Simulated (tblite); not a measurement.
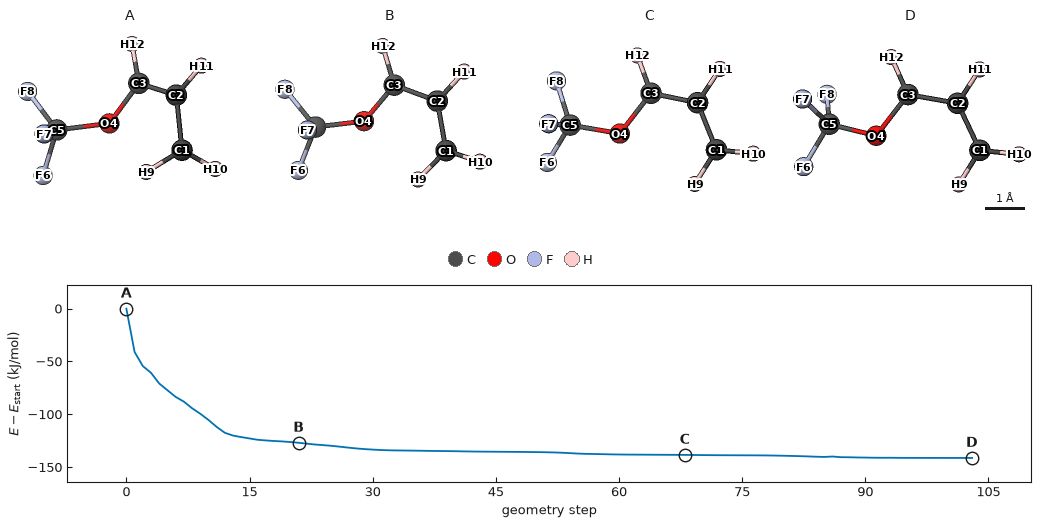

Frames of a relaxation of C₄H₄F₃O (multiplicity 2), marked on the history of the run. The picture is a ball-and-stick view, seen at a tilt.

Level of theory: GFN2-xTB geometry optimisation, gas phase in tblite. 

Q: Describe the path.

A: The largest move after the best rigid fit is that of F7, 1.17 Å. By element the largest moves are F 1.17 Å, H 1.01 Å, O 0.70 Å, C 0.56 Å. Some distances before and after: C1–C2 1.488 → 1.368 Å, O4–C5 1.409 → 1.318 Å, C5–F6 1.397 → 1.326 Å, C2–C3 1.321 → 1.376 Å. Bond angles that change, for instance: C3–O4–C5 125.7° → 116.2°, C1–C2–C3 116.5° → 125.2°, C2–C1–H9 113.6° → 120.7°. Among other motions, groups turn about C3–O4 by about 65°. Over 103 geometry steps the energy falls by 141.2 kJ/mol. From step 0 to 21: H10 moves most (0.86 Å), energy −126.9 kJ/mol. From step 21 to 68: F7 moves most (0.53 Å), energy −11.4 kJ/mol. From step 68 to 103: F atoms move most (0.70 Å), energy −2.89 kJ/mol.

| step | E − E(0), kJ/mol |
| --- | --- |
| 0 | 0.00 |
| 1 | -40.99 |
| 2 | -54.30 |
| 3 | -60.71 |
| 4 | -70.83 |
| 5 | -77.17 |
| 6 | -83.47 |
| 7 | -87.97 |
| 8 | -94.21 |
| 9 | -99.43 |
| 10 | -105.30 |
| 15 | -122.79 |
| 20 | -126.20 |
| 25 | -129.77 |
| 30 | -133.34 |
| 34 | -134.23 |
| 39 | -134.76 |
| 44 | -135.31 |
| 49 | -135.62 |
| 54 | -136.69 |
| 59 | -137.86 |
| 64 | -138.19 |
| 69 | -138.42 |
| 74 | -138.72 |
| 79 | -138.99 |
| 83 | -139.78 |
| 88 | -140.59 |
| 93 | -141.06 |
| 98 | -141.21 |
| 103 | -141.24 |

The GFN2-xTB geometry optimisation behind this (12 atoms in its input) needed 0.5 s of wall time on one thread of Arm Neoverse V1, with a peak memory of 0.18 GiB. The host was shared, so the time is rough.
